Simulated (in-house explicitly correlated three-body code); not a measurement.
Two electrons around a point charge Z = 30.317. Computed variationally in 260 exponentially correlated functions with an in-house code, non-relativistic, converged to about 10⁻⁸ of the energy. Wanted, and plotted below: the bound S and P states that converged, by term and principal number n, on a logarithmic scale of binding.

The ground state is bound by 11.99 keV. The n = 2 states drawn run, from the deepest, 2 ³S (2973 eV), 2 ³P (2942 eV), 2 ¹S (2938 eV), 2 ¹P (2916 eV). Exchange puts 2 ³S below 2 ¹S by 34.4 eV and 2 ³P below 2 ¹P by 25.9 eV. Quantum defects n − (Z − 1)/√(2 E(binding)): 2 ³S 0.017, 2 ³P 0.006, 2 ¹S 0.005, 2 ¹P −0.002.

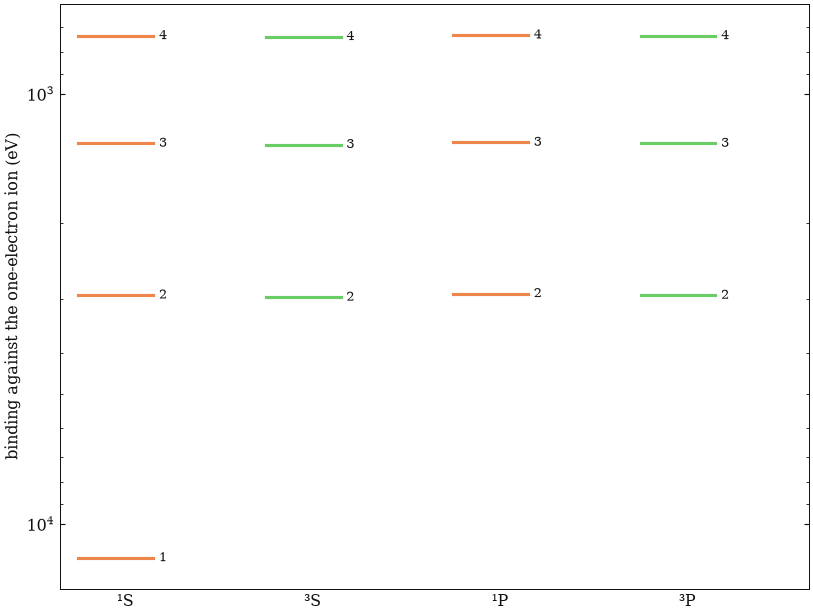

Timing: the calculation behind this took 73 s of wall time on one thread of Arm Neoverse N1. The host was shared with other jobs, which can slow a run.
